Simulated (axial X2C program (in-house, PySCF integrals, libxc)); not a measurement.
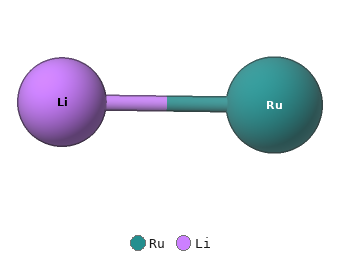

Figure 1. The molecule at the reference distance of 2.627 Å.

## Relativistic diatomic calculation for RuLi⁻

- system: RuLi⁻, single determinant with M_S = 2 and |Λ| = 0.
- method: PBE0, spin-free X2C-1e, Ru dyall-acv3z, Li dyall-av3z (cores contracted) (axial X2C program (in-house, PySCF integrals, libxc))

## Input
```
{"zs": [44, 3], "q": -1, "bas": ["dyall-acv3z", "dyall-av3z"], "levels": ["PBE0", "HF", "r2SCAN0"], "cc": true, "r0": 2.58, "thr": -2.0, "nmax": 90, "npts": 10, "nst": 2, "ntry": 6}
```

The line is the task of a batch: nuclear charges, charge, bases, the levels to run, a first guess of the distance and further settings. This report covers PBE0 without spin-orbit coupling. The log is that of the reference distance 2.627 Å.

Hardware: 1 thread of AMD EPYC (Zen 3), 24 GiB of memory available, shared host.

Launched within a batch (the task file carries these settings):
```bash
python <driver script> task.json out
```

## Output
```
spin-free X2C-1e  PBE0
basis functions 210  fitting functions 936  grid points 5086
iter        total energy     max residual
   1      -4536.652186274     4.25e+00
   2      -4537.198915916     3.13e+00
   3      -4537.423983927     2.15e+00
   4      -4537.550278557     5.64e-01
   5      -4537.574722605     3.21e-01
   6      -4537.589082862     1.62e-01
   7      -4537.591188030     4.81e-02
   8      -4537.591751827     2.82e-02
   9      -4537.591892825     1.11e-02
  10      -4537.591960913     1.06e-02
  11      -4537.591999325     5.57e-03
  12      -4537.592025755     3.76e-03
  13      -4537.592041763     3.15e-03
  14      -4537.592053632     1.88e-03
  15      -4537.592058975     1.41e-03
  16      -4537.592061588     9.87e-04
  17      -4537.592063405     9.64e-04
  18      -4537.592064583     5.53e-04
  19      -4537.592065153     2.49e-04
  20      -4537.592065383     2.07e-04
  21      -4537.592065463     8.87e-05
  22      -4537.592065490     7.56e-05
  23      -4537.592065502     5.02e-05
  24      -4537.592065508     3.40e-05
  25      -4537.592065511     2.00e-05
converged
one-electron -6316.88074706  Coulomb 1889.14189667  exact exchange -33.57761195  xc functional -102.86539831  nuclear repulsion 26.58979514
```

## The points of the curve

```csv
R (Å),E (hartree),"dipole (D; origin at the first atom, positive when the second is positive)",highest filled (eV),lowest empty (eV)
2.469,−4537.591165,−12.73,0.53,1.22
2.548,−4537.591863,−12.33,0.52,1.24
2.627,−4537.592066,−12.00,0.50,1.25
2.719,−4537.591799,−11.65,0.47,1.27
2.811,−4537.591121,−11.36,0.45,1.28
```

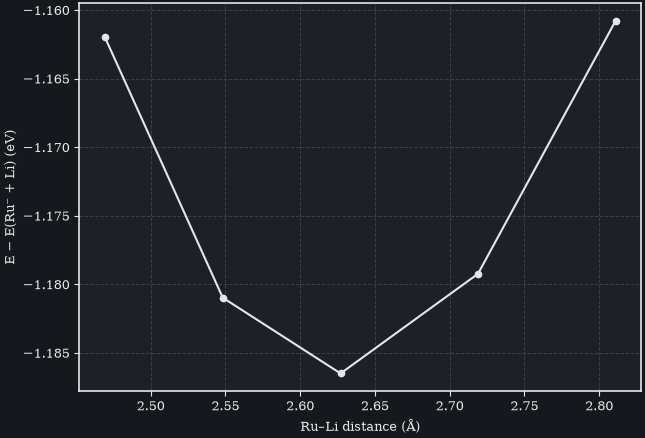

Figure 2. Energy at 5 bond lengths, for one set of occupations held fixed; the line joins the points. A polynomial of degree 3 through 5 points gives rₑ = 2.624 Å, ωₑ = 269.3 cm⁻¹ and Bₑ = 0.3729 cm⁻¹. The minimum lies 1.19 eV below Ru⁻ + Li, each computed as one determinant at the same level.

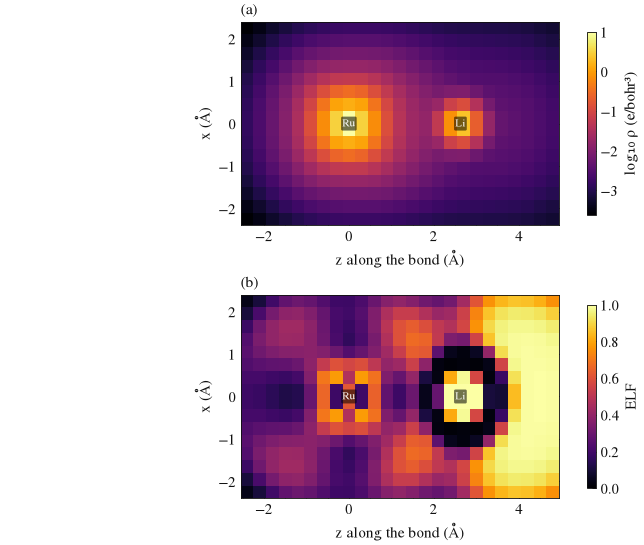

Figure 3. (a) electron density on a logarithmic scale; (b) electron localisation function, in a plane that holds the axis, at 2.63 Å, on points 0.3 Å apart (one half computed, the other mirrored); the structure near the nuclei is finer than these points.

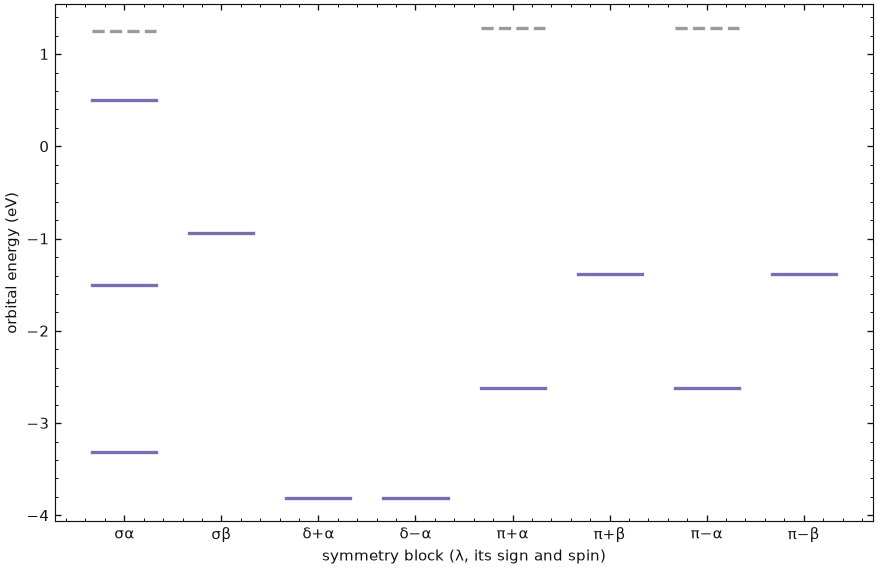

Figure 4. Orbital energies near the frontier at 2.63 Å, filled (solid) and empty (dashed); a label such as π−α means λ = −1 and α spin. The highest filled orbital (σα; 40 % Li p, 32 % Li s) lies at 0.50 eV, the lowest empty one (σα; 88 % Li p, 5 % Li s) at 1.25 eV. A filled level above zero is held only by the finite basis .

## Key numbers

- outcome: converged; a filled level lies above zero
- bond length rₑ: 2.624 Å
- ωₑ: 269.3 cm⁻¹
- energy at the minimum: −4537.59206 hartree
- depth below the fragments: 1.19 eV
- largest ⟨S²⟩ along the curve: 6.05
- wall time: 9.5 s
- peak memory: 0.67 GiB

## Remarks

The highest filled level (PBE0, up to 0.53 eV) lies above zero. That is common for anions, where the functional's self-interaction leaves the outer electrons unbound; only the finite basis holds them, so such levels depend on it. Limits: 5 of the 10 points asked for were kept.
